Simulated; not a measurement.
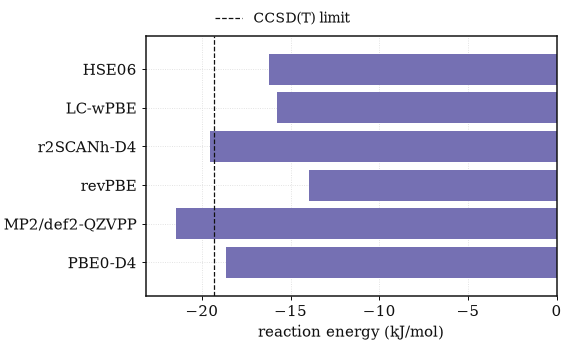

Electronic reaction energy of C₂H₈N₂ (NCCN) + CH₅N (CN) → C₃H₁₀N₂ (CNCCN) + NH₃ (N) (SMILES in brackets) at several levels (functionals in def2-TZVPP unless a basis is named), isolated molecules at PBE0-D4 triple-zeta geometries, minima by their frequencies, no zero-point or thermal terms. The line is frozen-core CCSD(T) at the basis limit (MP2 extrapolated from triple and quadruple zeta, plus CCSD(T) less MP2 in a smaller set). No dispersion term is added to HSE06, LC-wPBE and revPBE. The distance of MP2/def2-QZVPP to the limit includes basis error.

> Which level comes closest to the line (CCSD(T) limit), and which misses most?

Closest r2SCANh-D4 (−19.6 kJ/mol), against −19.3 kJ/mol; farthest revPBE (−14.0 kJ/mol).

> What do zero-point energy and temperature add?

Zero-point change −3.8 kJ/mol; at 298.15 K and 1 bar the CCSD(T) limit plus thermal terms gives an enthalpy of reaction of −21.4 and a free energy of −15.9 kJ/mol (harmonic PBE0-D4 modes, ideal gas).

Caveats: one conformer of each flexible molecule.
